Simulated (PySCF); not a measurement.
MoF3 (charge +1): frequency calculation

- system: MoF3, charge +1, multiplicity 3
- method: UKS-based PBE0, Mo def2-TZVP with ECP28, F def2-TZVP; non-relativistic Hamiltonian with a scalar-relativistic core potential; density fitting (PySCF 2.14.0)

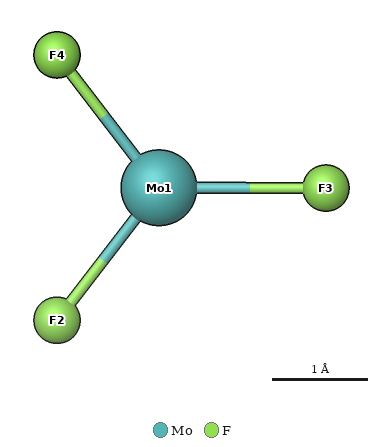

**Figure 1.** The input geometry (ball-and-stick view, seen at a tilt; atoms are numbered from 1 in the order of the input). Sticks mark near contacts. Bond lengths as drawn: F–Mo 1.76 to 1.78 Å.

Results in brief:

- outcome: converged
- total energy: −367.336964 hartree
- ⟨S²⟩: 2.007
- zero-point energy: 0.006153 hartree
- wavenumbers, lowest and highest: 68 and 846 cm⁻¹
- hardware: 4 threads of Arm Neoverse V1, 24 GiB of memory available, shared host
- wall time: 93 s (CPU time 5.1 min)
- peak memory: 1.5 GiB

Input file:
```python
from pyscf import gto, scf, dft
mol = gto.M(atom='''
Mo     0.041135    -0.000000    -0.023692
F     -0.179613     0.000000     1.742317
F      1.564837    -0.000000    -0.901291
F     -1.597206     0.000000    -0.718932''',
    basis={'Mo': 'def2-TZVP', 'F': 'def2-TZVP'},
    ecp={'Mo': 'def2-TZVP'},
    charge=1, spin=2)
mf = dft.UKS(mol, xc='PBE0')
mf.grids.atom_grid = (75, 302)
aux = {'Mo': 'def2-universal-JKFIT', 'F': 'def2-universal-JKFIT'}
mf = mf.density_fit(auxbasis=aux)
mf.conv_tol = 1e-09
mf.diis_space = 10
mf.max_cycle = 60
mf.verbose = 4
mf.kernel()
```

The script is an equivalent of the set-up of the self-consistent field. The run itself was carried out by a driver, which started from the orbitals of the step before it where there was one and computed the further properties.

Launched with:
```bash
OMP_NUM_THREADS=4 python axn.py task.json out
```

Output:
```
init E= -367.33696429932
  alpha nocc = 21  HOMO = -0.560702828708939  LUMO = -0.378263105210278
  beta  nocc = 19  HOMO = -0.713765354562445  LUMO = -0.400734283751413
  HOMO = -0.560702828709  LUMO = -0.400734283751  gap/eV = 4.35297
cycle= 1 E= -367.336964299318  delta_E= 2.27e-12  |g|= 2.42e-06  |ddm|= 1.52e-06
  alpha nocc = 21  HOMO = -0.560702569723944  LUMO = -0.378262877043691
  beta  nocc = 19  HOMO = -0.713764915371971  LUMO = -0.400734233153123
  HOMO = -0.560702569724  LUMO = -0.400734233153  gap/eV = 4.35296
Extra cycle  E= -367.336964299309  delta_E= 9.44e-12  |g|= 5.7e-06  |ddm|= 3.49e-06
converged SCF energy = -367.336964299309  <S^2> = 2.006765  2S+1 = 3.0045066
```

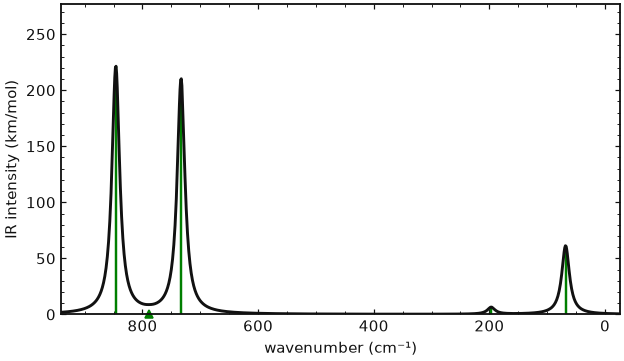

**Figure 2.** Harmonic infrared spectrum, unscaled: sticks (degenerate modes added up, dark ones marked on the axis) with a Lorentzian envelope of 16 cm⁻¹ full width, scaled to the tallest stick. 6 modes from 68 to 846 cm⁻¹, none imaginary. The strongest line is at 846 cm⁻¹ (221 km/mol). All modes, in cm⁻¹ (km/mol): 68 (35), 69 (27), 197 (6.2), 733 (210), 788 (0.3), 846 (221).
